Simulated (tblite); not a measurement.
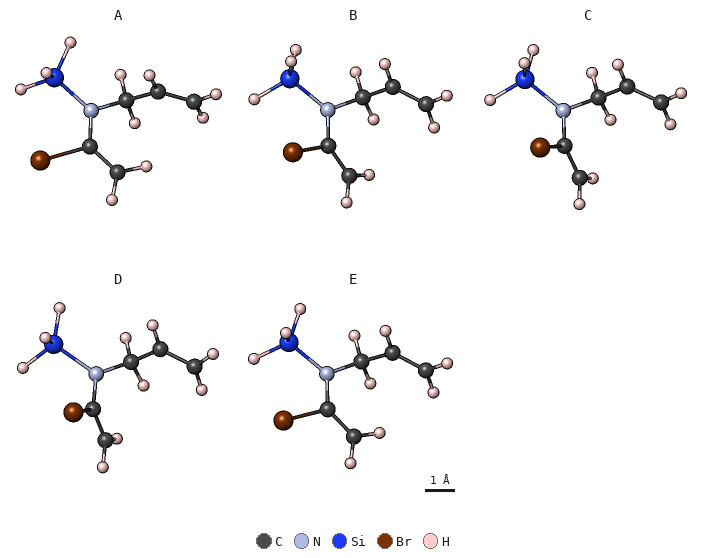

5 geometries from one relaxation of C5H10BrNSi, in shuffled order. The picture is a ball-and-stick view, seen face on.

The calculation used GFN2-xTB geometry optimisation, gas phase in tblite. 

### Put them in the order of the run, from the start to the converged end.

D, C, B, E, A. They are steps 0, 35, 84, 112, 142, at +72.6 kJ/mol, +9.67 kJ/mol, +5.32 kJ/mol, +2.85 kJ/mol relative to the last. The Br atom moves most after the best rigid fit: 1.82 Å. Largest moves by element: Br 1.82 Å, H 1.66 Å, C 0.72 Å, Si 0.19 Å, N 0.18 Å. Some distances before and after: Br–Si 3.483 → 3.091 Å, N–Si 1.818 → 1.747 Å, C–N 1.430 → 1.366 Å, C–H 1.131 → 1.096 Å. Bond angles that change, for instance: N–C–C 115.3° → 129.3°, H–C–H 125.9° → 116.2°, N–C–Br 122.8° → 113.2°. Among other motions, groups turn about C–N by about 60°. The energy falls by 72.6 kJ/mol in 142 geometry steps. Cost: 2.3 s on 1 thread of Arm Neoverse N1, on a shared host.
